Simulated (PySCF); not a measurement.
Input file:

```
{"job": {"kind": "hepr", "xc": "PBE0", "basis": {"default": "pcH-2", "Sr": "dyall-v3z"}, "rel": "so"}, "charge": 0, "multiplicity": 2}
F      1.052903    -0.047414     0.008824
Sr    -1.035232     0.018606    -0.020949
```

Run with:

```sh
OMP_NUM_THREADS=1 python heavy_run.py task.json out
```

Geometry: PBE0-D3(BJ)/def2-SVP.

These are results of PySCF 2.14.0, PBE0/pcH-2 Sr:dyall-v3z, SCF density, gas phase, X2C, not measurements.

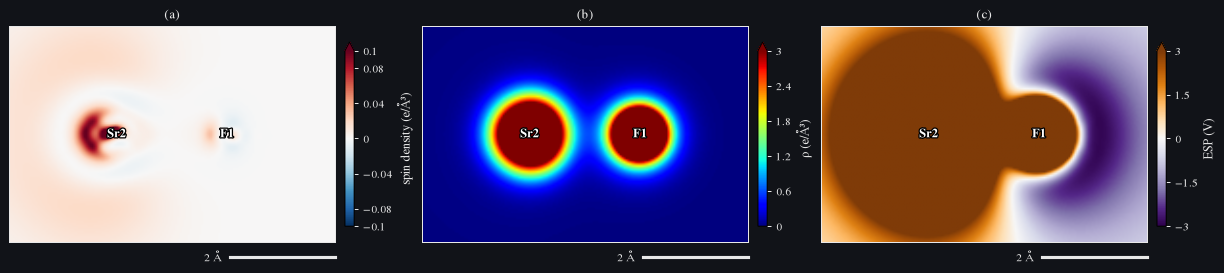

SrF (SrF) (doublet). (a) spin density; (b) total electron density; (c) molecular electrostatic potential on a plane that holds the molecular axis.

> What does the map show?

The section cuts through F and Sr sites. Sr–F (2.09 Å): ρ is about 0.62 e/Å³ halfway. The unpaired spin (1 electron) lies mostly on Sr2 (about 1.0), in electrons by Hirshfeld's partition. Outside the dense part of the molecule the potential is most negative (−2.9 V) near F1.

Timing: the PySCF run behind this (2 atoms in its input) took 36 s on one thread of Intel Xeon Platinum 8488C, with a peak memory of 0.77 GiB. The host was shared with other jobs, which can slow a run.
